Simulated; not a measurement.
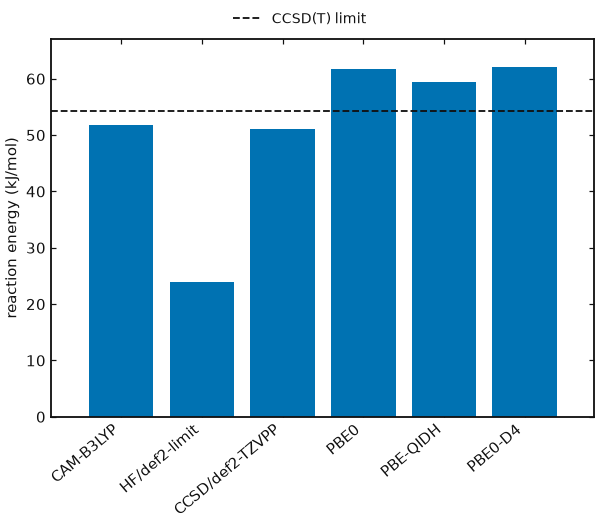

Electronic reaction energy of CH₄F₂OSi (C[Si](O)(F)F) + SiH₃ ([SiH3]) [doublet] → CH₃F₂OSi ([CH2][Si](O)(F)F) [doublet] + SiH₄ ([SiH4]) (SMILES in brackets) at several levels (functionals in def2-TZVPP unless a basis is named), isolated molecules at PBE0-D4 triple-zeta geometries, minima by their frequencies, no zero-point or thermal terms. The line is frozen-core CCSD(T) at the basis limit (MP2 extrapolated from triple and quadruple zeta, plus CCSD(T) less MP2 in a smaller set). PBE-QIDH holds a correlation term that converges slowly with the basis, so part of the distance to the limit is basis error. No dispersion term is added to CAM-B3LYP, PBE0 and PBE-QIDH. The distance of CCSD/def2-TZVPP to the limit includes basis error.

### What range do the values span, the line included?

From 24.0 kJ/mol (HF/def2-limit) to 62.1 kJ/mol (PBE0-D4).

### Which level comes closest to the line (CCSD(T) limit), and which misses most?

Closest CAM-B3LYP (51.8 kJ/mol), against 54.2 kJ/mol; farthest HF/def2-limit (24.0 kJ/mol).
